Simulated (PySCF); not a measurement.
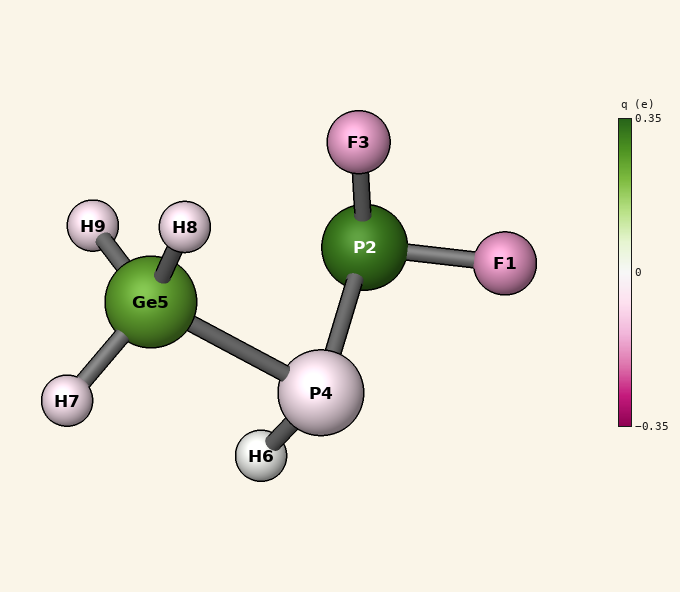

Atoms are coloured by their Hirshfeld charges. The geometry was computed by an optimisation with PBE0-D3(BJ)/def2-SVP. No frequency run is at hand to confirm it as a minimum. Level of theory: PBE0/pcSseg-1 in acetone (IEF-PCM) (PySCF 2.14.0).

**Which atom carries the highest charge (most positive or least negative)?**

P2 (0.31 e).

**And the lowest?**

F1 (−0.17 e).

List the Hirshfeld charges.

| atom | value (e) |
| --- | --- |
| F1 | −0.17 |
| P2 | 0.31 |
| F3 | −0.16 |
| P4 | −0.05 |
| Ge5 | 0.25 |
| H6 | 0.01 |
| H7 | −0.06 |
| H8 | −0.06 |
| H9 | −0.06 |

Time and hardware: the PBE0/pcSseg-1 NMR shielding run behind this (9 atoms in its input) needed 12 s of wall time on one thread of Arm Neoverse V2, with a peak memory of 1 GiB. The host was shared with other jobs, which can slow a run.
